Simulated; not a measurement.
**CAgS$_{2}$ (charge +1): density, localisation and related maps**

```xyz
4

Ag    0.2883    0.0747   -2.3406
S    -1.1269   -0.2100   -0.3844
C    -0.0495   -0.0160    0.7705
S     0.8880    0.1513    1.9545
```

Geometry: PBE0-D4/def2-TZVP; core potentials replace the inner electrons of Ag.

All numbers below come from RKS PBE0-D4/def2-TZVPPD.

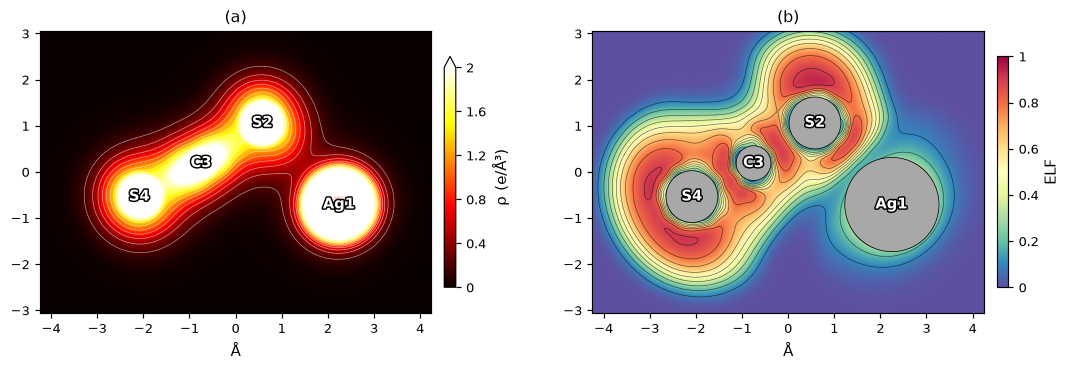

Figure 1. (a) electron density; (b) ELF on the molecular plane. Grey discs cover the atomic cores in the ELF map.

What does the map show?

The section cuts through Ag, S and C sites. C–S (1.52 Å): the density is about 1.9 e/Å³ at the midpoint; the ELF peaks at about 0.85 between the atoms, as expected for localised, covalent bonding. Ag–S (2.43 Å): ρ is about 0.48 e/Å³ halfway; the ELF peaks at about 0.85 in the valence shell of S, 0.9 Å from its nucleus, and is about 0.30 at the midpoint. C–S (1.59 Å): ρ at the midpoint is about 1.7 e/Å³; the ELF peaks at about 0.90 between the atoms; localised, covalent bonding. The ELF also peaks beside S4, away from the bonds: lone-pair regions.

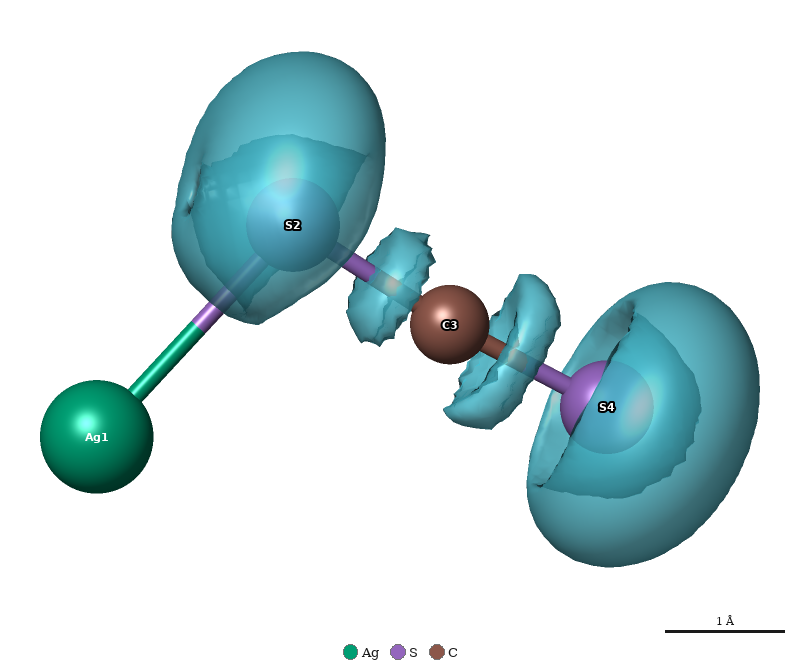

Figure 2. Isosurface of the ELF at 0.8 (cyan), seen across its widest extent. Core shells and regions of very low density are left out.

Describe the localisation domains.

The surface consists of two regions between bonded C–S atoms (shared pairs), one ring or bowl of non-bonding electrons around S and one region wrapped around S (its valence shell).

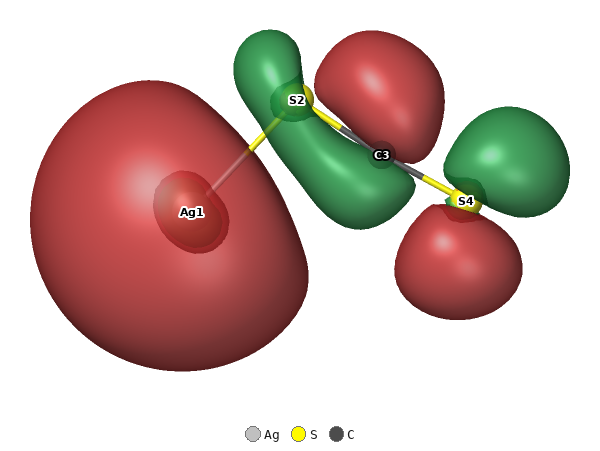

Figure 3. The LUMO at ±0.05 Å⁻³ᐟ² (green and red are the two phases), seen across its widest extent.

Describe this orbital and give its energy.

It lies mainly on Ag1 (about 70 %), S4 (about 15 %), C3 (about 10 %) and S2 (about 5 %). Its energy is −8.12 eV.

A run of the PBE0-D4/def2-TZVPPD calculation behind this (4 atoms in its input) took 2.3 s (wall time) on 4 threads of Arm Neoverse V1. The command was `dft run in.yaml --threads 4 --pin off --events-out ev --progress --plain --max-ram 9574MiB`. The host was shared, and the program was a development build.
